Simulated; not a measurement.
**ClH2NSi: interaction energy of a dimer with the counterpoise correction from a Python script**

How strongly do two molecules of ClH2NSi bind, and how much of that is basis error? A script is to give the interaction energy of a dimer with the counterpoise correction; the system is ClH2NSi. SMILES: N[Si]Cl.

Computed with an electronic-structure code through its Python package. Level of theory: B3LYP/def2-SVP.

## Step 1: The system

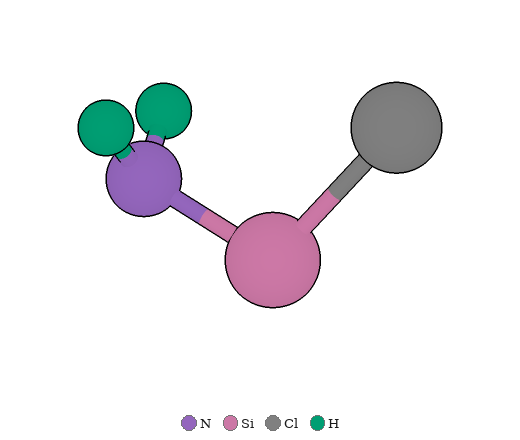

The structure that the script starts from, seen from a chosen angle (nitrogen purple, silicon pink, chlorine grey, hydrogen teal).

The script holds or builds the structure itself.

## Step 2: Script

dimer.py

```python
# -*- coding: utf-8 -*-
"""Binding of a ClH2NSi dimer at a trial geometry."""

import dft as az

BASIS_SET = "def2-SVP"
FUNCTIONAL = "b3lyp"

FIRST = [
    ("N", (0.0148, 0.8485, -0.112)),
    ("Si", (0.4043, -0.1929, 1.1131)),
    ("Cl", (0.0162, -2.0643, 0.3671)),
    ("H", (-0.9326, 0.7423, -0.3836)),
    ("H", (0.4971, 0.6663, -0.9845)),
]
SECOND = [
    ("N", (-2.005, 1.619, 3.1953)),
    ("Si", (-2.5668, 0.3289, 4.0654)),
    ("Cl", (-3.7739, 1.1439, 5.5104)),
    ("H", (-1.5162, 2.2562, 3.7764)),
    ("H", (-2.7314, 2.212, 2.8109)),
]

def energy(atoms, ghosts=()):
    molecule = az.Crystal.molecule()
    for symbol, xyz in atoms:
        molecule = molecule.atom(symbol, xyz)
    calc = (
        molecule.calculation()
        .basis(gaussian=BASIS_SET)
        .functional(FUNCTIONAL)
    )
    deck = calc.input()
    if ghosts:
        deck = deck.set(az.key.basis.gaussian.ghost_atoms, [{"symbol": s, "position_ang": list(xyz)} for s, xyz in ghosts])
    return az.Session.from_dict(deck).plan().execute().report["free_energy_ev"]

# ghost atoms carry the functions of the partner
both = energy(FIRST + SECOND)
alone = energy(FIRST) + energy(SECOND)
ghosted = energy(FIRST, SECOND) + energy(SECOND, FIRST)
print(f"dimer {both:.6f} eV")
print(f"interaction, uncorrected   {23.060548 * (both - alone):8.3f} kcal/mol")
print(f"interaction, counterpoise  {23.060548 * (both - ghosted):8.3f} kcal/mol")
print(f"basis-set superposition    {23.060548 * (alone - ghosted):8.3f} kcal/mol")
```

## Step 3: The calls as engine input

The package turns the script's settings into the engine's input (first run):

```yaml
crystal:
  periodic: [false, false, false]
  atoms:
    - { symbol: "N", position_ang: [0.0148, 0.8485, -0.112] }
    - { symbol: Si, position_ang: [0.4043, -0.1929, 1.1131] }
    - { symbol: Cl, position_ang: [0.0162, -2.0643, 0.3671] }
    - { symbol: H, position_ang: [-0.9326, 0.7423, -0.3836] }
    - { symbol: H, position_ang: [0.4971, 0.6663, -0.9845] }
    - { symbol: "N", position_ang: [-2.005, 1.619, 3.1953] }
    - { symbol: Si, position_ang: [-2.5668, 0.3289, 4.0654] }
    - { symbol: Cl, position_ang: [-3.7739, 1.1439, 5.5104] }
    - { symbol: H, position_ang: [-1.5162, 2.2562, 3.7764] }
    - { symbol: H, position_ang: [-2.7314, 2.212, 2.8109] }
basis:
  gaussian:
    orbitals: def2-SVP
hamiltonian:
  xc: b3lyp
```

## Step 4: The run

The run is started by

```
$ python dimer.py
```

What it wrote:

```text
dimer -43832.880006 eV
interaction, uncorrected     -1.540 kcal/mol
interaction, counterpoise    -0.274 kcal/mol
basis-set superposition       1.266 kcal/mol
```

Wall time 15 s (1 thread of Arm Neoverse V1, shared host); peak memory 0.33 GiB.

## Step 5: What changed from run to run

The engine's inputs for some of the other runs:

Run 2, against run 1:

```diff
@@ -9,5 +8,0 @@
-    - { symbol: "N", position_ang: [-2.005, 1.619, 3.1953] }
-    - { symbol: Si, position_ang: [-2.5668, 0.3289, 4.0654] }
-    - { symbol: Cl, position_ang: [-3.7739, 1.1439, 5.5104] }
-    - { symbol: H, position_ang: [-1.5162, 2.2562, 3.7764] }
-    - { symbol: H, position_ang: [-2.7314, 2.212, 2.8109] }
```

Run 4, against run 1:

```diff
@@ -9,5 +8,0 @@
-    - { symbol: "N", position_ang: [-2.005, 1.619, 3.1953] }
-    - { symbol: Si, position_ang: [-2.5668, 0.3289, 4.0654] }
-    - { symbol: Cl, position_ang: [-3.7739, 1.1439, 5.5104] }
-    - { symbol: H, position_ang: [-1.5162, 2.2562, 3.7764] }
-    - { symbol: H, position_ang: [-2.7314, 2.212, 2.8109] }
@@ -16,0 +12,6 @@
+    ghost_atoms:
+      - { symbol: "N", position_ang: [-2.005, 1.619, 3.1953] }
+      - { symbol: Si, position_ang: [-2.5668, 0.3289, 4.0654] }
+      - { symbol: Cl, position_ang: [-3.7739, 1.1439, 5.5104] }
+      - { symbol: H, position_ang: [-1.5162, 2.2562, 3.7764] }
+      - { symbol: H, position_ang: [-2.7314, 2.212, 2.8109] }
```

Run 5, against run 1:

```diff
@@ -4,5 +3,0 @@
-    - { symbol: "N", position_ang: [0.0148, 0.8485, -0.112] }
-    - { symbol: Si, position_ang: [0.4043, -0.1929, 1.1131] }
-    - { symbol: Cl, position_ang: [0.0162, -2.0643, 0.3671] }
-    - { symbol: H, position_ang: [-0.9326, 0.7423, -0.3836] }
-    - { symbol: H, position_ang: [0.4971, 0.6663, -0.9845] }
@@ -16,0 +12,6 @@
+    ghost_atoms:
+      - { symbol: "N", position_ang: [0.0148, 0.8485, -0.112] }
+      - { symbol: Si, position_ang: [0.4043, -0.1929, 1.1131] }
+      - { symbol: Cl, position_ang: [0.0162, -2.0643, 0.3671] }
+      - { symbol: H, position_ang: [-0.9326, 0.7423, -0.3836] }
+      - { symbol: H, position_ang: [0.4971, 0.6663, -0.9845] }
```

## Step 6: What each run gave

One row for each of the 5 runs:

```tsv
run	system	ghost atoms	energy (eV)	SCF cycles	CPU time (s)
1	Cl2H4N2Si2	not set	-43832.8800	20	5.1
2	ClH2NSi	not set	-21916.4066	17	1.2
3	ClH2NSi	not set	-21916.4066	17	1.2
4	ClH2NSi	a list of 5	-21916.4198	17	3.5
5	ClH2NSi	a list of 5	-21916.4483	17	3.5
```

Totals carry meaning only in balanced differences at one level of theory.

## Step 7: Summary of results

```
                        quantity            value
 interaction energy, uncorrected  -1.540 kcal/mol
interaction energy, counterpoise  -0.274 kcal/mol
                   runs compared                5
```

In words: The counterpoise correction takes away 82 % of the apparent binding. Uncorrected it is -1.540 kcal/mol, with the counterpoise correction -0.274 kcal/mol; the difference, 1.266 kcal/mol, is the superposition error. The dimer is a generated trial pose of unrelaxed monomers, not a minimum, so the figure is no binding energy, and the basis set is small. b3lyp holds the VWN-RPA fit, as in Gaussian; the form of ORCA and Turbomole is b3lyp5. This level lacks the dispersion part of the attraction (electrostatics and induction are there), which can decide the sign where the interaction is weak.
